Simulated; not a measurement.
## Electronic structure of AsH5OSZn in real space

```xyz
9

Zn   -0.4146    0.1978   -0.8290
S     1.8684   -0.3666   -0.6908
O    -1.6612    0.8061   -1.9657
H     0.6375   -0.4922    0.5625
As   -0.9542   -0.4226    1.6245
H     2.1645    0.8576   -0.2212
H    -1.3234    0.9685   -2.8488
H     0.0800    0.2630    2.4971
H    -0.3971   -1.8114    1.8714
```

A transition-state structure; geometry: PBE0-D4/def2-TZVP.

Computed with RKS PBE0-D4/def2-TZVPP.

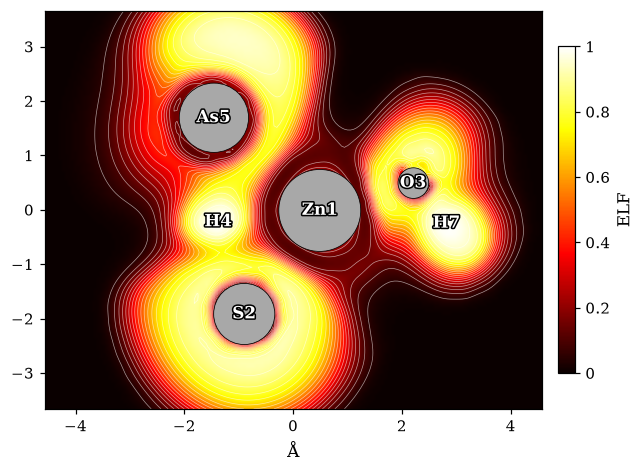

Figure 1. ELF on the plane of atoms Zn1, O3 and H7. Grey discs cover the atomic cores.

Read the bonding off the picture.

- The plane passes through Zn, S, O, H and As nuclei.
- Zn–O (1.79 Å): the ELF peaks at about 0.85 in the valence shell of O, 0.6 Å from its nucleus, and is about 0.20 at the midpoint.
- Zn–S (2.36 Å): the ELF peaks at about 0.85 in the valence shell of S, 0.9 Å from its nucleus, and is about 0.55 at the midpoint.
- Zn–As (2.59 Å): the ELF peaks at about 0.75 in the valence shell of As, 1.1 Å from its nucleus, and is about 0.65 at the midpoint.
- O–H (0.96 Å): the ELF climbs to about 1 towards the hydrogen, as it does in any bond to H (an ordinary covalent bond to hydrogen).
- Zn–H (1.88 Å): the ELF climbs to about 1 towards the hydrogen.
- The ELF also peaks beside S2, O3 and As5, away from the bonds: lone-pair regions.

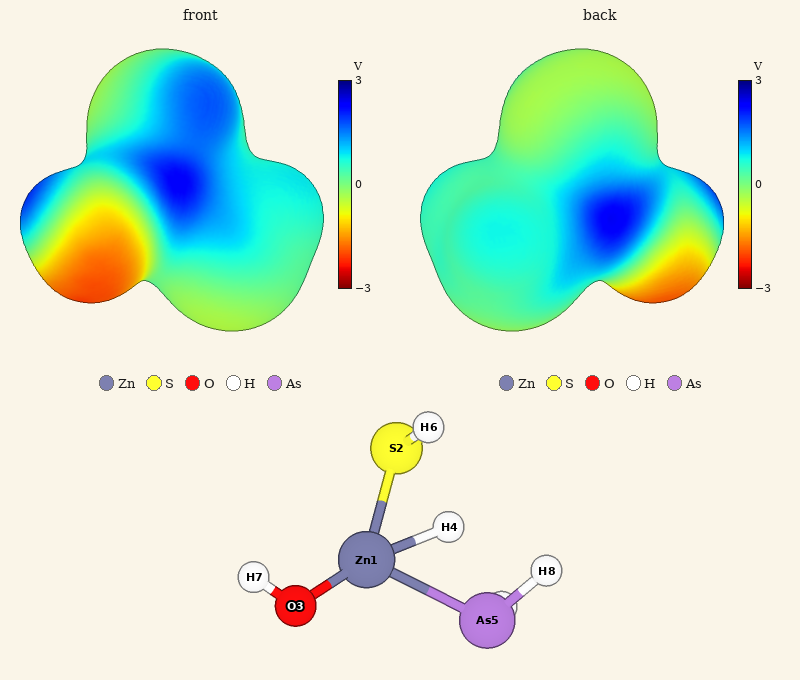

Figure 2. The electrostatic potential painted on the density surface at 0.002 e/bohr³, seen from the front and from behind; red is negative and blue positive. The bare structure is drawn below in the same view.

Describe the electrostatic potential map.

The most negative region (about −2.0 V) lies over O3, the most positive (about +2.3 V) over Zn1. O3 is a likely acceptor of a hydrogen bond.

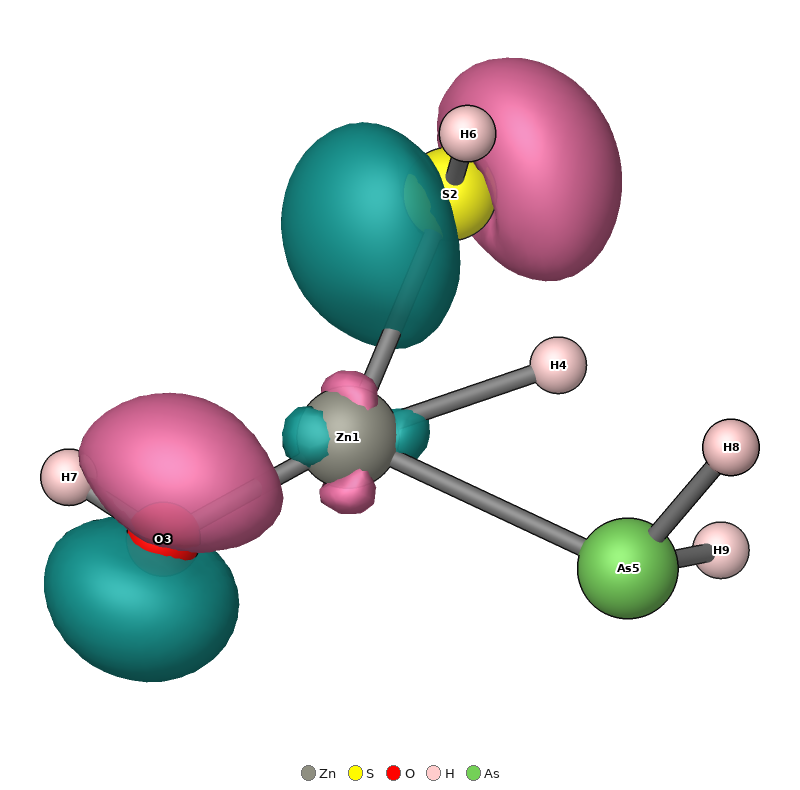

Figure 3. The HOMO−1 at ±0.15 Å⁻³ᐟ² (teal and pink are the two phases), seen across its widest extent.

What is the character of this orbital?

It lies mainly on O3 (about 45 %), S2 (about 40 %) and Zn1 (about 10 %); largely a combination of lone pairs on O3 and S2. Its energy is −8.08 eV.

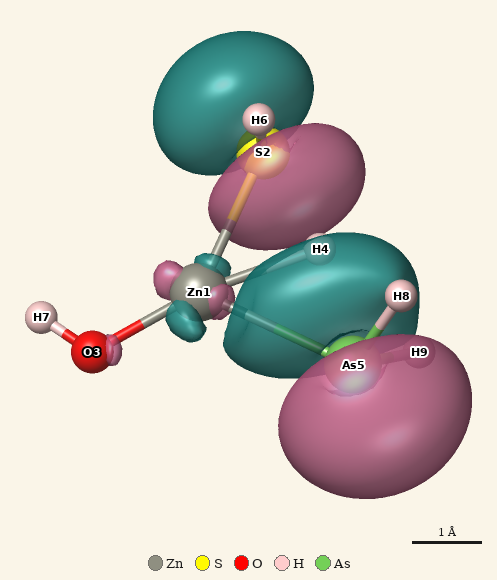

Figure 4. The HOMO at ±0.08 Å⁻³ᐟ² (teal and pink are the two phases), seen across its widest extent.

Describe this orbital and give its energy.

It lies mainly on As5 (about 45 %) and S2 (about 40 %). Its energy is −6.62 eV.

Cost: the PBE0-D4/def2-TZVPP run behind this (9 atoms in its input) took 5.5 s of wall time on 8 threads of Intel Xeon at 2.5 GHz. Command: `dft run in.yaml --threads 8 --pin off --events-out ev --progress --plain --max-ram 19148MiB`. The host was shared, so the time is rough. The program was a development build.
